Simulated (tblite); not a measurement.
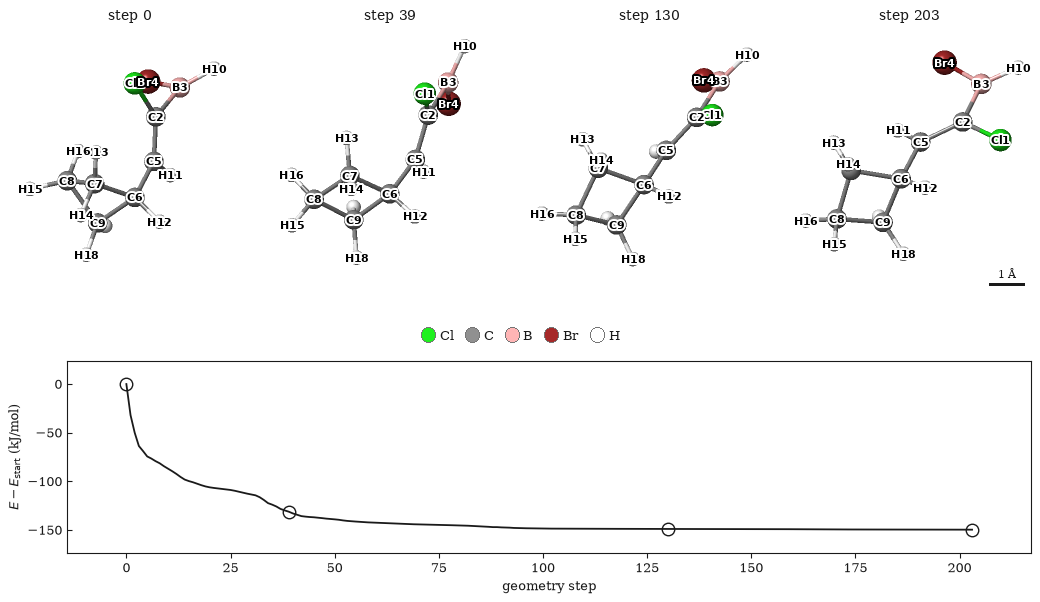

Frames of a relaxation of C$_{6}$H$_{9}$BBrCl, marked on the history of the run. Style: ball-and-stick. Shown from a free direction.

These are results of GFN2-xTB geometry optimisation, gas phase (tblite), not measurements. 

> What happens along the run?

After 203 geometry steps the energy has fallen by 149.7 kJ/mol. The Cl atom moves most after the best rigid fit: 2.96 Å. Largest moves by element: Cl 2.96 Å, H 2.54 Å, C 1.21 Å, Br 0.86 Å, B 0.63 Å. Among the contacts that change: B–Br 2.000 → 1.861 Å, B–C 1.593 → 1.538 Å, C–C 1.291 → 1.346 Å, C–C 1.496 → 1.547 Å. Among the angles between lasting bonds that change: C–C–H 106.3° → 116.3°, H–C–H 118.5° → 109.0°, C–C–C 106.1° → 115.4°. Among other motions, torsion angles change about C–C by about 110°, B–C by about 70°, C–C by about 55°. From step 0 to 39: an H atom moves most (1.55 Å), energy −131.2 kJ/mol. From step 39 to 130: Cl and H atoms move most (1.12 Å), energy −17.7 kJ/mol. From step 130 to 203: the Cl atom moves most (1.04 Å), energy −0.72 kJ/mol.

| step | E − E(0), kJ/mol |
| --- | --- |
| 0 | 0.00 |
| 1 | -31.94 |
| 2 | -50.04 |
| 3 | -63.68 |
| 4 | -68.89 |
| 5 | -74.40 |
| 6 | -76.61 |
| 7 | -79.24 |
| 8 | -81.45 |
| 9 | -84.41 |
| 10 | -86.93 |
| 20 | -106.17 |
| 30 | -113.57 |
| 40 | -133.04 |
| 51 | -139.52 |
| 61 | -142.76 |
| 71 | -144.40 |
| 81 | -145.46 |
| 91 | -147.47 |
| 101 | -148.57 |
| 112 | -148.79 |
| 122 | -148.90 |
| 132 | -149.00 |
| 142 | -149.06 |
| 152 | -149.12 |
| 162 | -149.29 |
| 173 | -149.48 |
| 183 | -149.60 |
| 193 | -149.66 |
| 203 | -149.70 |

The GFN2-xTB geometry optimisation behind this (18 atoms in its input) took 1.7 s (wall time) on one thread of Arm Neoverse V2, with a peak memory of 0.18 GiB. The host was shared with other jobs, which can slow a run.
